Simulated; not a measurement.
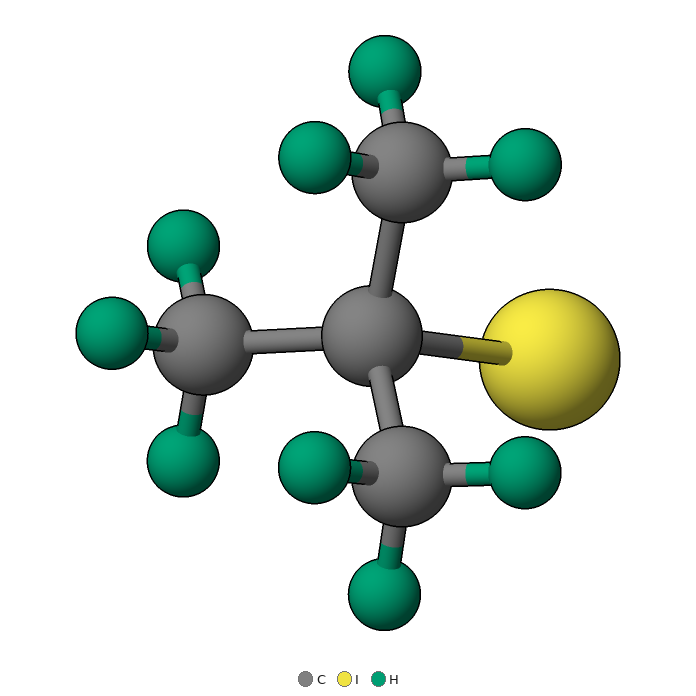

Figure made from data computed with an electronic-structure code.

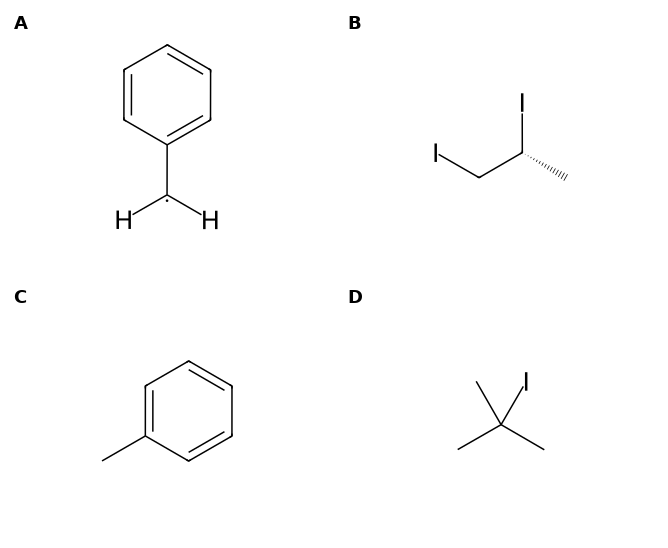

**The first picture shows one of the molecules drawn in the second. Which?**

D, `CC(C)(C)I`.

Time and hardware: 4 timed runs behind this took 16 to 23 s of wall time each, on one NVIDIA H100 GPU, with 2 threads of AMD EPYC 7R13. Shared hosts and GPUs; development build.
